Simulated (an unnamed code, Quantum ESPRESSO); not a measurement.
# Complex bands of SrTiO3, cubic perovskite type, lattice constant set to 3.881 Å, part 2 of 4

Wanted: the complex band structure of SrTiO3, cubic perovskite type, lattice constant set to 3.881 Å, as for a tunnel barrier.

Quantum ESPRESSO 7.5; plane-wave DFT, LDA, GBRV ultrasoft pseudopotentials; cross-check by the unnamed code with PAW datasets.

So far. Step 2 (SCF with pw.x): The run needed 11 iterations to bring the estimated error under 1e-09 Ry.

## 3. Complex bands with pwcond.x

Level of this step: complex band structure by pwcond; plane-wave DFT, LDA, GBRV ultrasoft pseudopotentials (Quantum ESPRESSO).

ikind = 0 solves one period of the crystal for all kz, real and complex, at each energy and k across. ewind and epsproj trim the two-dimensional plane-wave basis; nz1 sets the subslabs.

cbs.in reads:

```
&inputcond
  outdir = './out'
  prefixl = 'scf'
  band_file = 'cbs'
  ikind = 0
  ewind = 4.0
  epsproj = 1e-05
  nz1 = 7
  energy0 = 4.93
  denergy = -0.17
/
4
  0.00000000 0.00000000 1.00000000
  0.50000000 0.00000000 1.00000000
  0.50000000 0.50000000 1.00000000
  0.25000000 0.00000000 1.00000000
42
```

Started as:

```
OMP_NUM_THREADS=1 mpirun -n 2 pwcond.x -in cbs.in > cbs.out
```

What it wrote:

```text
[banner, memory and clock lines left out]
Program PWCOND v.7.5 starts

          URL

     ./out/scf.save/

     IMPORTANT: XC functional enforced from input :
     Exchange-correlation= PZ
                           (   1   1   0   0   0   0   0)
     Any further DFT definition will be discarded
     Please, verify this is what you really want

     Check: negative core charge=   -0.000005

     negative rho (up, down):  6.410E-02 0.000E+00
     Reading collected, re-writing distributed wavefunctions

===== INPUT FILE containing the left lead =====

     GEOMETRY:

     lattice parameter (alat)  =       7.3340  a.u.
     the volume                =     394.4823 (a.u.)^3
     the cross section         =      53.7880 (a.u.)^2
     l of the unit cell        =       1.0000 (alat)
     number of atoms/cell      =            5
     number of atomic types    =            3

     crystal axes: (cart. coord. in units of alat)
               a(1) = (  1.0000  0.0000  0.0000 )
               a(2) = (  0.0000  1.0000  0.0000 )
               a(3) = (  0.0000  0.0000  1.0000 )

   Cartesian axes

     site n.     atom                  positions (alat units)
          1        Sr     tau(  1)=(  0.0000  0.0000  1.0000  )
          2        O      tau(  2)=(  0.5000  0.5000  1.0000  )
          3        Ti     tau(  3)=(  0.5000  0.5000  0.5000  )
          4        O      tau(  4)=(  0.5000  0.0000  0.5000  )
          5        O      tau(  5)=(  0.0000  0.5000  0.5000  )

     nr1s                      =           30
     nr2s                      =           30
     nr3s                      =           30
     nr1sx                     =           30
     nr2sx                     =           30
     nr3sx                     =           30
     nr1                       =           36
     nr2                       =           36
     nr3                       =           36
     nr1x                      =           36
     nr2x                      =           36
     nr3x                      =           36

 _______________________________
  Radii of nonlocal spheres:

     type       ibeta     ang. mom.          radius (alat units)
       Sr         1         0                    0.2321
       Sr         2         0                    0.2321
       Sr         3         1                    0.2321
       Sr         4         1                    0.2321
       Sr         5         2                    0.2321
       Sr         6         2                    0.2321
       O          1         0                    0.1708
       O          2         0                    0.1708
       O          3         1                    0.1708
       O          4         1                    0.1708
       O          5         2                    0.1708
       Ti         1         0                    0.2494
       Ti         2         0                    0.2494
       Ti         3         1                    0.2494
       Ti         4         1                    0.2494
       Ti         5         2                    0.2494
       Ti         6         2                    0.2494
----- General information -----

----- Complex band structure calculation -----

     nrx                       =           30
     nry                       =           30
     nz1                       =            7

     energy0               =         4.9E+00
     denergy               =        -1.7E-01
     nenergy               =         42
     ecut2d                =         4.0E+01
     ewind                 =         4.0E+00
     epsproj               =         1.0E-05

     number of k_|| points=    4
                       cryst. coord.
        k(    1) = (   0.0000000   0.0000000), wk =   0.2500000
        k(    2) = (   0.5000000   0.0000000), wk =   0.2500000
        k(    3) = (   0.5000000   0.5000000), wk =   0.2500000
        k(    4) = (   0.2500000   0.0000000), wk =   0.2500000
----- Information about left lead -----

     nocros                   =           31
     noins                    =           44
     norb                     =          106
     norbf                    =          106
     nrz                      =           30

      iorb      type   ibeta   ang. mom.   m       position (alat)
        1        1       1        0        1   taunew(   1)=(  0.0000  0.0000  0.0000)
        2        1       2        0        1   taunew(   2)=(  0.0000  0.0000  0.0000)
        3        1       3        1        1   taunew(   3)=(  0.0000  0.0000  0.0000)
        4        1       3        1        2   taunew(   4)=(  0.0000  0.0000  0.0000)
        5        1       3        1        3   taunew(   5)=(  0.0000  0.0000  0.0000)
        6        1       4        1        1   taunew(   6)=(  0.0000  0.0000  0.0000)
        7        1       4        1        2   taunew(   7)=(  0.0000  0.0000  0.0000)
        8        1       4        1        3   taunew(   8)=(  0.0000  0.0000  0.0000)
        9        1       5        2        1   taunew(   9)=(  0.0000  0.0000  0.0000)
       10        1       5        2        2   taunew(  10)=(  0.0000  0.0000  0.0000)
       11        1       5        2        3   taunew(  11)=(  0.0000  0.0000  0.0000)
       12        1       5        2        4   taunew(  12)=(  0.0000  0.0000  0.0000)
       13        1       5        2        5   taunew(  13)=(  0.0000  0.0000  0.0000)
       14        1       6        2        1   taunew(  14)=(  0.0000  0.0000  0.0000)
       15        1       6        2        2   taunew(  15)=(  0.0000  0.0000  0.0000)
       16        1       6        2        3   taunew(  16)=(  0.0000  0.0000  0.0000)
       17        1       6        2        4   taunew(  17)=(  0.0000  0.0000  0.0000)
       18        1       6        2        5   taunew(  18)=(  0.0000  0.0000  0.0000)
       19        2       1        0        1   taunew(  19)=(  0.5000  0.5000  0.0000)
       20        2       2        0        1   taunew(  20)=(  0.5000  0.5000  0.0000)
       21        2       3        1        1   taunew(  21)=(  0.5000  0.5000  0.0000)
       22        2       3        1        2   taunew(  22)=(  0.5000  0.5000  0.0000)
       23        2       3        1        3   taunew(  23)=(  0.5000  0.5000  0.0000)
       24        2       4        1        1   taunew(  24)=(  0.5000  0.5000  0.0000)
       25        2       4        1        2   taunew(  25)=(  0.5000  0.5000  0.0000)
       26        2       4        1        3   taunew(  26)=(  0.5000  0.5000  0.0000)
       27        2       5        2        1   taunew(  27)=(  0.5000  0.5000  0.0000)
       28        2       5        2        2   taunew(  28)=(  0.5000  0.5000  0.0000)
[...]
32        3       1        0        1   taunew(  32)=(  0.5000  0.5000  0.5000)
       33        3       2        0        1   taunew(  33)=(  0.5000  0.5000  0.5000)
       34        3       3        1        1   taunew(  34)=(  0.5000  0.5000  0.5000)
       35        3       3        1        2   taunew(  35)=(  0.5000  0.5000  0.5000)
       36        3       3        1        3   taunew(  36)=(  0.5000  0.5000  0.5000)
       37        3       4        1        1   taunew(  37)=(  0.5000  0.5000  0.5000)
       38        3       4        1        2   taunew(  38)=(  0.5000  0.5000  0.5000)
       39        3       4        1        3   taunew(  39)=(  0.5000  0.5000  0.5000)
       40        3       5        2        1   taunew(  40)=(  0.5000  0.5000  0.5000)
       41        3       5        2        2   taunew(  41)=(  0.5000  0.5000  0.5000)
       42        3       5        2        3   taunew(  42)=(  0.5000  0.5000  0.5000)
       43        3       5        2        4   taunew(  43)=(  0.5000  0.5000  0.5000)
       44        3       5        2        5   taunew(  44)=(  0.5000  0.5000  0.5000)
       45        3       6        2        1   taunew(  45)=(  0.5000  0.5000  0.5000)
       46        3       6        2        2   taunew(  46)=(  0.5000  0.5000  0.5000)
       47        3       6        2        3   taunew(  47)=(  0.5000  0.5000  0.5000)
       48        3       6        2        4   taunew(  48)=(  0.5000  0.5000  0.5000)
       49        3       6        2        5   taunew(  49)=(  0.5000  0.5000  0.5000)
       50        2       1        0        1   taunew(  50)=(  0.5000  0.0000  0.5000)
       51        2       2        0        1   taunew(  51)=(  0.5000  0.0000  0.5000)
       52        2       3        1        1   taunew(  52)=(  0.5000  0.0000  0.5000)
       53        2       3        1        2   taunew(  53)=(  0.5000  0.0000  0.5000)
       54        2       3        1        3   taunew(  54)=(  0.5000  0.0000  0.5000)
       55        2       4        1        1   taunew(  55)=(  0.5000  0.0000  0.5000)
       56        2       4        1        2   taunew(  56)=(  0.5000  0.0000  0.5000)
       57        2       4        1        3   taunew(  57)=(  0.5000  0.0000  0.5000)
       58        2       5        2        1   taunew(  58)=(  0.5000  0.0000  0.5000)
       59        2       5        2        2   taunew(  59)=(  0.5000  0.0000  0.5000)
       60        2       5        2        3   taunew(  60)=(  0.5000  0.0000  0.5000)
       61        2       5        2        4   taunew(  61)=(  0.5000  0.0000  0.5000)
       62        2       5        2        5   taunew(  62)=(  0.5000  0.0000  0.5000)
       63        2       1        0        1   taunew(  63)=(  0.0000  0.5000  0.5000)
       64        2       2        0        1   taunew(  64)=(  0.0000  0.5000  0.5000)
       65        2       3        1        1   taunew(  65)=(  0.0000  0.5000  0.5000)
       66        2       3        1        2   taunew(  66)=(  0.0000  0.5000  0.5000)
       67        2       3        1        3   taunew(  67)=(  0.0000  0.5000  0.5000)
       68        2       4        1        1   taunew(  68)=(  0.0000  0.5000  0.5000)
       69        2       4        1        2   taunew(  69)=(  0.0000  0.5000  0.5000)
       70        2       4        1        3   taunew(  70)=(  0.0000  0.5000  0.5000)
       71        2       5        2        1   taunew(  71)=(  0.0000  0.5000  0.5000)
       72        2       5        2        2   taunew(  72)=(  0.0000  0.5000  0.5000)
       73        2       5        2        3   taunew(  73)=(  0.0000  0.5000  0.5000)
       74        2       5        2        4   taunew(  74)=(  0.0000  0.5000  0.5000)
       75        2       5        2        5   taunew(  75)=(  0.0000  0.5000  0.5000)
       76        1       1        0        1   taunew(  76)=(  0.0000  0.0000  1.0000)
       77        1       2        0        1   taunew(  77)=(  0.0000  0.0000  1.0000)
       78        1       3        1        1   taunew(  78)=(  0.0000  0.0000  1.0000)
       79        1       3        1        2   taunew(  79)=(  0.0000  0.0000  1.0000)
       80        1       3        1        3   taunew(  80)=(  0.0000  0.0000  1.0000)
       81        1       4        1        1   taunew(  81)=(  0.0000  0.0000  1.0000)
       82        1       4        1        2   taunew(  82)=(  0.0000  0.0000  1.0000)
       83        1       4        1        3   taunew(  83)=(  0.0000  0.0000  1.0000)
       84        1       5        2        1   taunew(  84)=(  0.0000  0.0000  1.0000)
       85        1       5        2        2   taunew(  85)=(  0.0000  0.0000  1.0000)
       86        1       5        2        3   taunew(  86)=(  0.0000  0.0000  1.0000)
       87        1       5        2        4   taunew(  87)=(  0.0000  0.0000  1.0000)
       88        1       5        2        5   taunew(  88)=(  0.0000  0.0000  1.0000)
       89        1       6        2        1   taunew(  89)=(  0.0000  0.0000  1.0000)
       90        1       6        2        2   taunew(  90)=(  0.0000  0.0000  1.0000)
       91        1       6        2        3   taunew(  91)=(  0.0000  0.0000  1.0000)
       92        1       6        2        4   taunew(  92)=(  0.0000  0.0000  1.0000)
       93        1       6        2        5   taunew(  93)=(  0.0000  0.0000  1.0000)
       94        2       1        0        1   taunew(  94)=(  0.5000  0.5000  1.0000)
       95        2       2        0        1   taunew(  95)=(  0.5000  0.5000  1.0000)
       96        2       3        1        1   taunew(  96)=(  0.5000  0.5000  1.0000)
       97        2       3        1        2   taunew(  97)=(  0.5000  0.5000  1.0000)
       98        2       3        1        3   taunew(  98)=(  0.5000  0.5000  1.0000)
       99        2       4        1        1   taunew(  99)=(  0.5000  0.5000  1.0000)
      100        2       4        1        2   taunew( 100)=(  0.5000  0.5000  1.0000)
      101        2       4        1        3   taunew( 101)=(  0.5000  0.5000  1.0000)
      102        2       5        2        1   taunew( 102)=(  0.5000  0.5000  1.0000)
      103        2       5        2        2   taunew( 103)=(  0.5000  0.5000  1.0000)
      104        2       5        2        3   taunew( 104)=(  0.5000  0.5000  1.0000)
      105        2       5        2        4   taunew( 105)=(  0.5000  0.5000  1.0000)
      106        2       5        2        5   taunew( 106)=(  0.5000  0.5000  1.0000)
 ngper, shell number =          177          27
 ngper, n2d =          177         117
---  E-Ef =    4.9300000  k =    0.0000000   0.0000000
---  ie =          1  ik =          1
 Nchannels of the left tip =            1
 Right moving states:
   k1(2pi/a)   k2(2pi/a)   E-Ef (eV)
   0.1167219  -0.0000000   4.9300000
 Left moving states:
   k1(2pi/a)   k2(2pi/a)   E-Ef (eV)
  -0.1167219  -0.0000000   4.9300000

---  E-Ef =    4.7600000  k =    0.0000000   0.0000000
---  ie =          2  ik =          1
 Nchannels of the left tip =            1
 Right moving states:
   k1(2pi/a)   k2(2pi/a)   E-Ef (eV)
   0.0868439   0.0000000   4.7600000
 Left moving states:
   k1(2pi/a)   k2(2pi/a)   E-Ef (eV)
  -0.0868439   0.0000000   4.7600000
[... further energies and points left out ...]
---  E-Ef =   -1.8700000  k =    0.2500000   0.0000000
---  ie =         41  ik =          4
 Nchannels of the left tip =            1
 Right moving states:
   k1(2pi/a)   k2(2pi/a)   E-Ef (eV)
  -0.3266904  -0.0000000  -1.8700000
 Left moving states:
   k1(2pi/a)   k2(2pi/a)   E-Ef (eV)
   0.3266904  -0.0000000  -1.8700000

---  E-Ef =   -2.0400000  k =    0.2500000   0.0000000
---  ie =         42  ik =          4
 Nchannels of the left tip =            2
 Right moving states:
   k1(2pi/a)   k2(2pi/a)   E-Ef (eV)
  -0.0412295   0.0000000  -2.0400000
  -0.1448122   0.0000000  -2.0400000
 Left moving states:
   k1(2pi/a)   k2(2pi/a)   E-Ef (eV)
   0.0412295   0.0000000  -2.0400000
   0.1448122   0.0000000  -2.0400000

Note: The following floating-point exceptions are signalling: IEEE_UNDERFLOW_FLAG IEEE_DENORMAL
Note: The following floating-point exceptions are signalling: IEEE_UNDERFLOW_FLAG IEEE_DENORMAL
```

Read from the output:

| Item | Value |
| --- | --- |
| peak of the smallest κ at the zone centre | 0.242 Å⁻¹ |
| energy of the peak at the zone centre | 0.85 eV |
| peak of the smallest κ at (1/2, 0) | 0.279 Å⁻¹ |
| peak of the smallest κ at (1/2, 1/2) | 0.345 Å⁻¹ |
| peak of the smallest κ at (1/4, 0) | 0.268 Å⁻¹ |

K across = (0, 0) in the cell's reciprocal vectors; values within 0.0025 1/Å of each other count once, columns are sorted by size at each energy, a dash where no further value was kept. The Im kz of the slowest decaying states by energy, zero at the highest filled level of the SCF mesh:

| energy (eV) | decay 1 (Å⁻¹) | decay 2 (Å⁻¹) | decay 3 (Å⁻¹) |
| --- | --- | --- | --- |
| -2.04 | 0.356 | 0.942 | 1.12 |
| -1.53 | 0.431 | 0.913 | 1.09 |
| -1.02 | 0.179 | 0.216 | 0.481 |
| -0.51 | 0.356 | 0.36 | 0.514 |
| 0.00 | 0.148 | 0.224 | 0.426 |
| 0.17 | 0.176 | 0.244 | 0.44 |
| 0.68 | 0.23 | 0.252 | 0.469 |
| 1.19 | 0.215 | 0.26 | 0.483 |
| 1.70 | 0.104 | 0.274 | 0.396 |
| 2.21 | 0.277 | 0.457 | 0.475 |
| 2.72 | 0.269 | 0.457 | 0.514 |
| 3.40 | 0.238 | 0.416 | 0.474 |
| 3.91 | 0.078 | 0.191 | 0.368 |
| 4.42 | 0.083 | 0.274 | 0.347 |
| 4.93 | 0.217 | 0.227 | 0.35 |

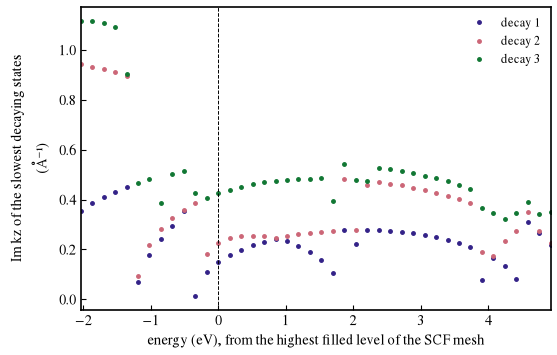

Im kz of the slowest decaying states against energy.

K across = (0, 0) in the cell's reciprocal vectors. Table of Re kz of states that move upwards by energy, zero at the highest filled level of the SCF mesh:

| energy (eV) | channel 1 (Å⁻¹) | channel 2 (Å⁻¹) | channel 3 (Å⁻¹) | channel 4 (Å⁻¹) |
| --- | --- | --- | --- | --- |
| -2.040 | -0.670 | -0.495 | -0.473 | -0.473 |
| -1.530 | -0.362 | -0.305 | -0.249 | -0.249 |
| -1.020 | -0.247 | - | - | - |
| -0.510 | -0.309 | -0.309 | -0.112 | - |
| 0.000 | - | - | - | - |
| 0.510 | - | - | - | - |
| 1.020 | - | - | - | - |
| 1.530 | - | - | - | - |
| 2.040 | 0.151 | 0.151 | - | - |
| 2.550 | 0.301 | 0.301 | - | - |
| 3.060 | 0.434 | 0.434 | - | - |
| 3.570 | 0.592 | 0.592 | - | - |
| 4.080 | - | - | - | - |

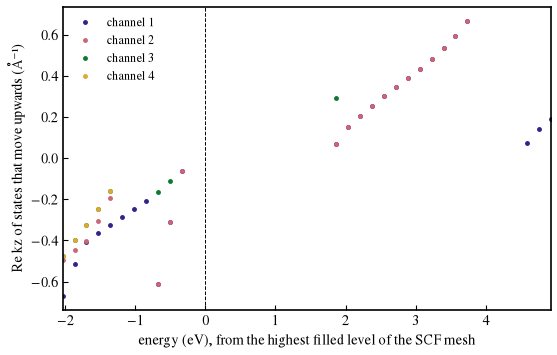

Re kz of states that move upwards, plotted against energy.

K across = (1/2, 0) in the cell's reciprocal vectors; values within 0.0025 1/Å of each other count once, columns are sorted by size at each energy, a dash where no further value was kept. Im kz of the slowest decaying states against energy, zero at the highest filled level of the SCF mesh:

| energy (eV) | decay 1 (Å⁻¹) | decay 2 (Å⁻¹) | decay 3 (Å⁻¹) |
| --- | --- | --- | --- |
| -2.040 | 0.331 | 0.377 | 1.11 |
| -1.530 | 0.157 | 0.325 | 0.512 |
| -1.020 | 0.424 | 0.586 | 0.607 |
| -0.510 | 0.138 | 0.172 | 0.544 |
| 0.000 | 0.174 | 0.226 | 0.266 |
| 0.510 | 0.269 | 0.287 | 0.55 |
| 1.020 | 0.269 | 0.293 | 0.571 |
| 1.530 | 0.208 | 0.306 | 0.57 |
| 2.040 | 0.308 | 0.552 | 0.706 |
| 2.550 | 0.302 | 0.519 | 0.704 |
| 3.060 | 0.284 | 0.463 | 0.702 |
| 3.570 | 0.253 | 0.356 | 0.743 |
| 4.080 | 0.176 | 0.194 | 0.375 |
| 4.420 | 0.109 | 0.149 | 0.28 |

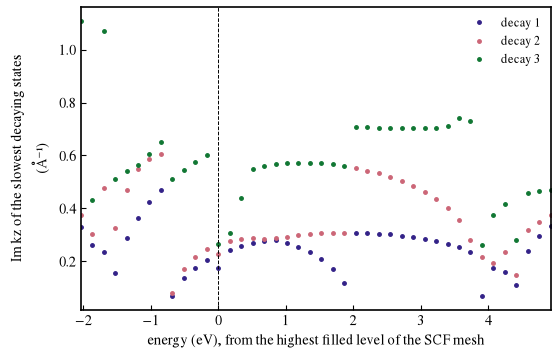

Im kz of the slowest decaying states against energy.

K across = (1/2, 1/2) in the cell's reciprocal vectors; values within 0.0025 1/Å of each other count once, columns are sorted by size at each energy, a dash where no further value was kept. The Im kz of the slowest decaying states by energy, zero at the highest filled level of the SCF mesh:

| energy (eV) | decay 1 (Å⁻¹) | decay 2 (Å⁻¹) | decay 3 (Å⁻¹) |
| --- | --- | --- | --- |
| -2.04 | 0.185 | 0.557 | 1.08 |
| -1.70 | 0.039 | 0.1 | 0.591 |
| -1.19 | 0.189 | 0.633 | 1.08 |
| -0.85 | 0.234 | 0.657 | 0.973 |
| -0.34 | 0.279 | 0.687 | 1.09 |
| 0.00 | 0.006 | 0.3 | 0.705 |
| 0.34 | 0.253 | 0.316 | 0.689 |
| 0.85 | 0.333 | 0.382 | 0.74 |
| 1.19 | 0.339 | 0.438 | 0.752 |
| 1.70 | 0.345 | 0.5 | 0.766 |
| 2.04 | 0.344 | 0.531 | 0.775 |
| 2.55 | 0.339 | 0.566 | 0.785 |
| 2.89 | 0.332 | 0.583 | 0.683 |
| 3.23 | 0.322 | 0.556 | 0.596 |
| 3.74 | 0.266 | 0.3 | 0.61 |
| 4.08 | 0.279 | 0.464 | 0.617 |
| 4.59 | 0.042 | 0.092 | 0.237 |
| 4.93 | 0.197 | 0.251 | 0.493 |

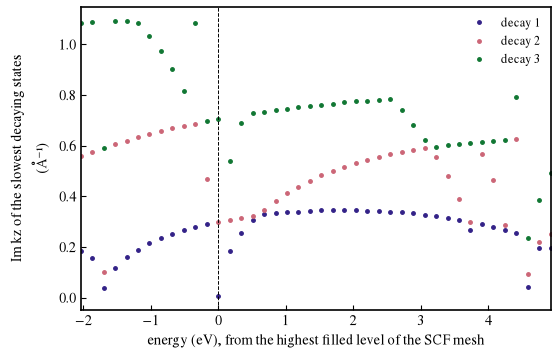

Im kz of the slowest decaying states, plotted against energy.

K across = (1/4, 0) in the cell's reciprocal vectors; values within 0.0025 1/Å of each other count once, columns are sorted by size at each energy, a dash where no further value was kept. Table of Im kz of the slowest decaying states by energy, zero at the highest filled level of the SCF mesh:

| energy (eV) | decay 1 (Å⁻¹) | decay 2 (Å⁻¹) | decay 3 (Å⁻¹) |
| --- | --- | --- | --- |
| -2.04 | 0.295 | 0.346 | 0.596 |
| -1.70 | 0.058 | 0.243 | 0.371 |
| -1.19 | 0.035 | 0.403 | 0.448 |
| -0.85 | 0.441 | 0.499 | 0.53 |
| -0.34 | 0.146 | 0.187 | 0.367 |
| 0.00 | 0.207 | 0.249 | 0.423 |
| 0.34 | 0.244 | 0.27 | 0.448 |
| 0.85 | 0.263 | 0.278 | 0.461 |
| 1.19 | 0.236 | 0.292 | 0.458 |
| 1.70 | 0.141 | 0.304 | 0.438 |
| 2.04 | 0.307 | 0.412 | 0.688 |
| 2.55 | 0.311 | 0.341 | 0.685 |
| 2.89 | 0.206 | 0.354 | 0.416 |
| 3.23 | 0.255 | 0.409 | 0.589 |
| 3.74 | 0.226 | 0.43 | 0.626 |
| 4.08 | 0.13 | 0.177 | 0.186 |
| 4.59 | 0.294 | 0.315 | 0.4 |
| 4.93 | 0.349 | 0.368 | 0.373 |

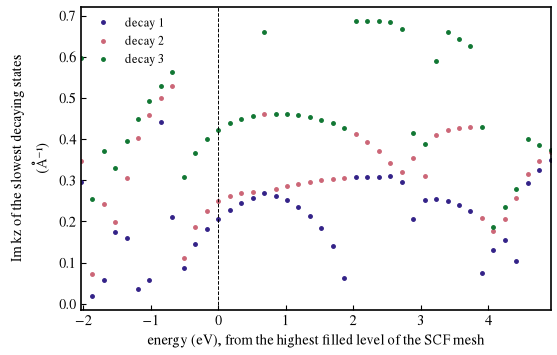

Im kz of the slowest decaying states against energy.

(Part 2 of 4 ends here.)

[Logs are printed without paths, hosts, clocks, repeated set-up lines and the standing remarks that a program may print on its own settings, such as how far it seeks lower states.]

[Hosts, paths, dates, database ids (printed as entryN), source tags and the programs' standing remarks are cut or masked in the printed files.]

[Maps of the electrostatic potential energy from the unnamed code leave out the sawtooth potential of an applied field or a dipole correction, so their vacuum need not be flat; planar profiles and work functions include it.]
